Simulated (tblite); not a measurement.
**Geometry relaxation of C6H11AlO3 (part 1 of 2)**

The run: geometry relaxation of C6H11AlO3, SMILES CC(C)OC1=C[O][AlH2-][O+]=C1. Method and program: GFN2-xTB geometry optimisation, gas phase (tblite 0.8.0).

It belongs to a series of runs on one base structure; here: H on C replaced by OiPr.

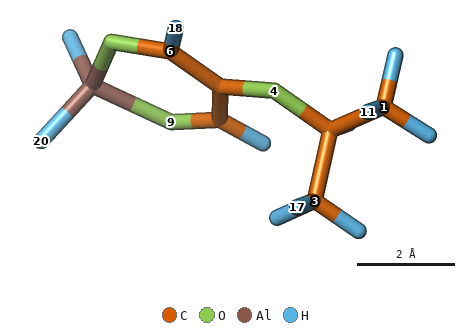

The input geometry (stick view, seen at a tilt; atoms are numbered from 1 in the order of the input). Sticks mark near contacts. Bond lengths as drawn: Al–H 1.59 Å, Al–O 1.83 to 1.84 Å, C–C 1.35 to 1.52 Å, C–H 1.07 to 1.12 Å and C–O 1.28 to 1.43 Å.

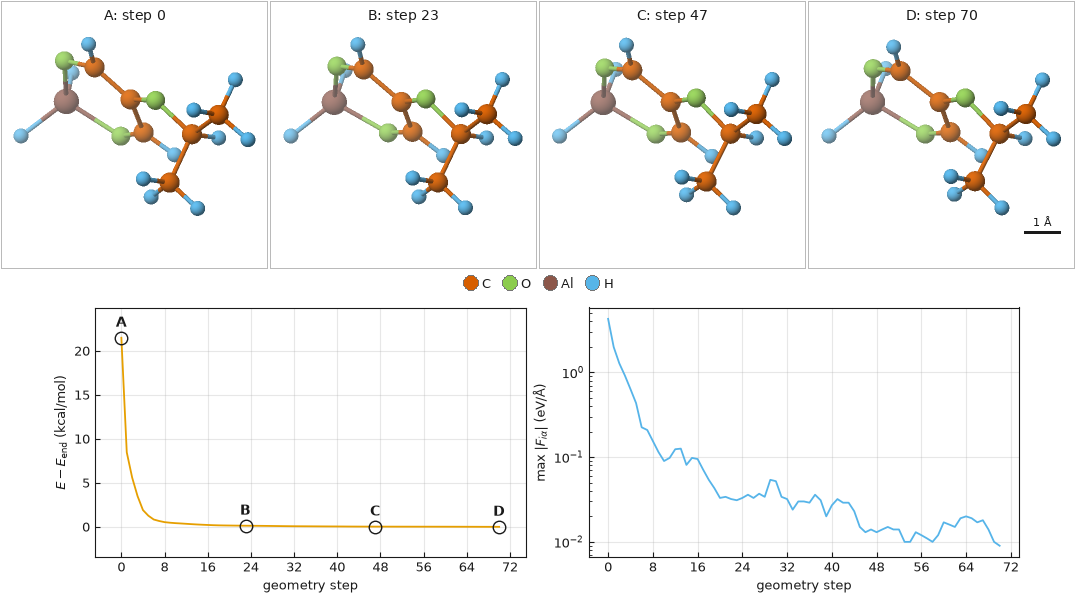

Frames of the relaxation (ball-and-stick view, seen at a tilt) above the curves, on which the letters mark them (steps are counted from 0).

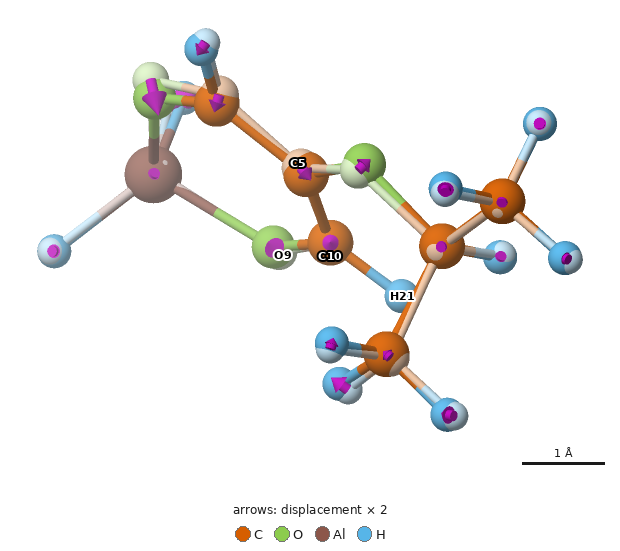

Start (faint) and end (solid) with the displacements as pink arrows, magnified 2 times (ball-and-stick view, seen at a tilt). The two geometries are laid on each other by the best rigid fit. The energy falls by 21.5 kcal/mol in 70 geometry steps. The largest force component goes from 4.3 to 0.009 eV/Å. The atom that moves furthest after the best rigid fit is H19 (0.28 Å). Largest moves by element: H 0.28 Å, O 0.24 Å, C 0.11 Å, Al 0.05 Å. Among the contacts that change: C6–O7 1.404 → 1.263 Å, C5–C10 1.503 → 1.391 Å, C5–C6 1.348 → 1.402 Å, Al8–H19 1.592 → 1.540 Å. Among the angles that change: O7–Al8–O9 100.9° → 89.0°, H19–Al8–H20 113.6° → 125.0°, Al8–O9–C10 123.2° → 133.1°. (Atoms are counted from 1 in the order of the input.)

The input and output of the run follow.

**Input**
```
{"job": {"kind": "relax", "xc": "GFN2-xTB", "basis": "xTB"}, "charge": 0, "multiplicity": 1}
C     -2.814500    -0.018100     1.244800
C     -1.584800    -0.434800     0.455900
C     -1.927900    -0.684000    -1.001700
O     -0.599200     0.601700     0.567600
C      0.762100     0.487800     0.247200
C      1.468800     1.634200     0.301200
O      2.835000     1.753400    -0.000200
Al     3.777900     0.355900    -0.715000
O      2.561500    -1.018000    -0.524000
C      1.358200    -0.838600    -0.133300
H     -3.242700     0.926300     0.829900
H     -2.561700     0.148500     2.313000
H     -3.604700    -0.807200     1.207300
H     -1.202000    -1.379000     0.924200
H     -2.714800    -1.463900    -1.085000
H     -1.047900    -1.008900    -1.563300
H     -2.322400     0.256800    -1.463300
H      0.961500     2.531500     0.616200
H      5.105600     0.064900     0.114000
H      4.039800     0.622700    -2.264500
H      0.743200    -1.714100    -0.071300
```

The first line tells a small driver script what to run in tblite; the rest is the geometry in Å.

Run as:
```bash
OMP_NUM_THREADS=1 python <driver script> task.json out
```

**Log**
```
step      E/eV     max force
  0    -864.59885    4.467
  1    -865.16357    2.151
  2    -865.28804    1.416
  3    -865.37941    1.031
  4    -865.44821    0.659
  5    -865.47594    0.502
  6    -865.49474    0.274
  7    -865.50203    0.228
  8    -865.50766    0.190
  9    -865.51051    0.129
 10    -865.51258    0.103
 11    -865.51414    0.106
 12    -865.51585    0.130
 13    -865.51757    0.132
 14    -865.51912    0.086
 15    -865.52041    0.098
 16    -865.52160    0.096
 17    -865.52268    0.083
 18    -865.52346    0.065
 19    -865.52393    0.043
 20    -865.52430    0.045
 21    -865.52467    0.048
 22    -865.52501    0.044
 23    -865.52528    0.037
 24    -865.52550    0.034
 25    -865.52573    0.038
 26    -865.52599    0.042
 27    -865.52629    0.044
 28    -865.52661    0.048
 29    -865.52696    0.059
 30    -865.52732    0.058
 31    -865.52763    0.044
 32    -865.52787    0.033
 33    -865.52802    0.029
 34    -865.52815    0.030
 35    -865.52830    0.034
 36    -865.52847    0.031
 37    -865.52863    0.038
 38    -865.52877    0.032
 39    -865.52887    0.027
 40    -865.52899    0.028
 41    -865.52913    0.035
 42    -865.52931    0.040
 43    -865.52946    0.032
 44    -865.52956    0.023
 45    -865.52964    0.017
 46    -865.52969    0.019
 47    -865.52974    0.015
 48    -865.52978    0.016
 49    -865.52981    0.014
 50    -865.52986    0.019
 51    -865.52990    0.018
 52    -865.52994    0.015
 53    -865.52996    0.011
 54    -865.52999    0.013
 55    -865.53002    0.016
 56    -865.53005    0.014
 57    -865.53007    0.012
 58    -865.53010    0.011
 59    -865.53013    0.015
 60    -865.53017    0.019
 61    -865.53021    0.017
 62    -865.53027    0.021
 63    -865.53034    0.025
 64    -865.53041    0.025
 65    -865.53049    0.022
 66    -865.53057    0.018
 67    -865.53066    0.022
 68    -865.53073    0.019
 69    -865.53077    0.012
 70    -865.53079    0.010
```

**Trajectory as extended XYZ (Å, eV, eV/Å), 11 of the 71 frames kept, from step=0 to step=70**
```
21
Properties=species:S:1:pos:R:3:forces:R:3 step=0 energy=-864.59885
C    -2.8145   -0.0181    1.2448   -0.7670   0.5220   0.4670
C    -1.5848   -0.4348    0.4559    0.6310  -0.7410   0.1540
C    -1.9279   -0.6840   -1.0017   -0.6990   0.1330  -0.6890
O    -0.5992    0.6017    0.5676    0.8130   0.2720   0.1760
C     0.7621    0.4878    0.2472   -0.9690  -3.6010  -0.6730
C     1.4688    1.6342    0.3012    4.2890   0.9520  -0.8100
O     2.8350    1.7534   -0.0002   -4.0440  -1.3850   0.6900
Al    3.7779    0.3559   -0.7150    1.3330   0.8510  -0.3480
O     2.5615   -1.0180   -0.5240   -1.2960   0.8770   0.6210
C     1.3582   -0.8386   -0.1333    0.4450   2.5350   0.2050
H    -3.2427    0.9263    0.8299    0.3700  -0.7490   0.3560
H    -2.5617    0.1485    2.3130   -0.1180  -0.0350  -0.7200
H    -3.6047   -0.8072    1.2073    0.7510   0.6080  -0.0860
H    -1.2020   -1.3790    0.9242   -0.0530   0.4440  -0.2570
H    -2.7148   -1.4639   -1.0850    0.5460   0.5070   0.0510
H    -1.0479   -1.0089   -1.5633   -0.2030   0.0970   0.0390
H    -2.3224    0.2568   -1.4633    0.3720  -0.7950   0.3800
H     0.9615    2.5315    0.6162    0.0720   0.3050   0.0290
H     5.1056    0.0649    0.1140   -0.6210  -0.1120  -0.0160
H     4.0398    0.6227   -2.2645   -0.3910  -0.2230   0.3620
H     0.7432   -1.7141   -0.0713   -0.4610  -0.4640   0.0690
21
Properties=species:S:1:pos:R:3:forces:R:3 step=7 energy=-865.50203
C    -2.7964   -0.0049    1.2459   -0.0900  -0.0020   0.0490
C    -1.5625   -0.4415    0.4578   -0.1120  -0.0300   0.0210
C    -1.9241   -0.6827   -1.0065    0.0130   0.0010  -0.0620
O    -0.5971    0.5988    0.6023    0.0120   0.0650   0.0360
C     0.7062    0.4205    0.2244    0.0450   0.1240   0.0100
C     1.4978    1.5808    0.2747    0.0180  -0.0490  -0.0480
O     2.7299    1.6262   -0.0086   -0.0760   0.0270  -0.0350
Al    3.8462    0.3558   -0.7458    0.0180   0.0380   0.0100
O     2.5442   -0.8558   -0.4755   -0.1340  -0.1840   0.0130
C     1.3208   -0.7777   -0.1208   -0.2090   0.0280   0.0460
H    -3.2181    0.9104    0.8392    0.1160   0.0160  -0.0360
H    -2.5533    0.1613    2.2917    0.0860   0.0270  -0.0310
H    -3.5540   -0.7818    1.1911    0.0150  -0.0310  -0.0110
H    -1.1828   -1.3675    0.9088    0.0790  -0.0510   0.0070
H    -2.6934   -1.4477   -1.0798    0.0480   0.0020   0.0330
H    -1.0569   -1.0041   -1.5771    0.0240   0.0050  -0.0260
H    -2.3074    0.2337   -1.4487    0.0270   0.0200   0.0220
H     1.0013    2.5016    0.6045    0.0420  -0.0010   0.0190
H     5.0585    0.0674    0.1466   -0.0240   0.0040   0.1290
H     3.9946    0.6295   -2.2519   -0.0560   0.0460  -0.0790
H     0.7377   -1.7053   -0.0730    0.1580  -0.0570  -0.0680
21
Properties=species:S:1:pos:R:3:forces:R:3 step=14 energy=-865.51912
C    -2.7905   -0.0106    1.2448   -0.0220   0.0410   0.0360
C    -1.5578   -0.4446    0.4594   -0.0380  -0.0400   0.0100
C    -1.9131   -0.6801   -1.0058    0.0050  -0.0050  -0.0570
O    -0.6046    0.6062    0.6137    0.0180   0.0020  -0.0030
C     0.6940    0.4243    0.2256    0.0480  -0.0040   0.0020
C     1.4910    1.5806    0.2676    0.0280  -0.0270  -0.0170
O     2.7175    1.6215   -0.0348    0.0020   0.0020  -0.0250
Al    3.8355    0.3485   -0.7472   -0.0810  -0.0030   0.0290
O     2.5213   -0.8690   -0.4742    0.0300  -0.0080  -0.0300
C     1.2973   -0.7823   -0.1203   -0.0060   0.0320  -0.0050
H    -3.1842    0.9117    0.8289   -0.0150   0.0130  -0.0220
H    -2.5300    0.1683    2.2833    0.0170  -0.0120   0.0320
H    -3.5556   -0.7811    1.1965    0.0380   0.0250   0.0000
H    -1.1635   -1.3672    0.9039    0.0430  -0.0580   0.0290
H    -2.6780   -1.4482   -1.0767    0.0020  -0.0060  -0.0010
H    -1.0489   -0.9973   -1.5818    0.0600   0.0000  -0.0110
H    -2.2967    0.2381   -1.4418   -0.0080   0.0260   0.0000
H     1.0160    2.5081    0.6124   -0.0240  -0.0590  -0.0060
H     5.0271    0.0748    0.1897   -0.0600   0.0140   0.0120
H     3.9699    0.6432   -2.2581    0.0040  -0.0080   0.0140
H     0.7443   -1.7280   -0.0856   -0.0410   0.0730   0.0130
21
Properties=species:S:1:pos:R:3:forces:R:3 step=21 energy=-865.52467
C    -2.7799   -0.0074    1.2476   -0.0170   0.0000   0.0100
C    -1.5509   -0.4520    0.4612   -0.0190   0.0040   0.0100
C    -1.9013   -0.6801   -1.0076   -0.0010   0.0010  -0.0150
O    -0.6002    0.6007    0.6178    0.0040   0.0280   0.0250
C     0.6963    0.4229    0.2253    0.0110  -0.0120  -0.0170
C     1.4904    1.5783    0.2615    0.0020   0.0080  -0.0050
O     2.7117    1.6253   -0.0558   -0.0140  -0.0080   0.0080
Al    3.8171    0.3434   -0.7480   -0.0310  -0.0020   0.0080
O     2.5117   -0.8820   -0.4856    0.0300   0.0250  -0.0220
C     1.2908   -0.7830   -0.1261   -0.0010  -0.0100  -0.0130
H    -3.1695    0.9143    0.8240    0.0090  -0.0020   0.0200
H    -2.5151    0.1713    2.2859    0.0030   0.0060  -0.0090
H    -3.5495   -0.7722    1.2034    0.0100  -0.0050   0.0020
H    -1.1522   -1.3749    0.9055   -0.0200  -0.0140   0.0110
H    -2.6641   -1.4496   -1.0849    0.0130  -0.0130  -0.0100
H    -1.0321   -0.9881   -1.5831    0.0170   0.0030   0.0040
H    -2.2884    0.2407   -1.4366    0.0050   0.0080   0.0020
H     1.0107    2.4971    0.6160   -0.0180   0.0290   0.0040
H     4.9821    0.0852    0.2189    0.0130  -0.0040   0.0220
H     3.9597    0.6444   -2.2527    0.0300  -0.0150  -0.0340
H     0.7239   -1.7174   -0.0871   -0.0260  -0.0250  -0.0010
```

The GFN2-xTB geometry optimisation behind this (21 atoms in its input) took 0.53 s (wall time) on one thread of Arm Neoverse V2, with a peak memory of 0.18 GiB. The host was shared with other jobs.
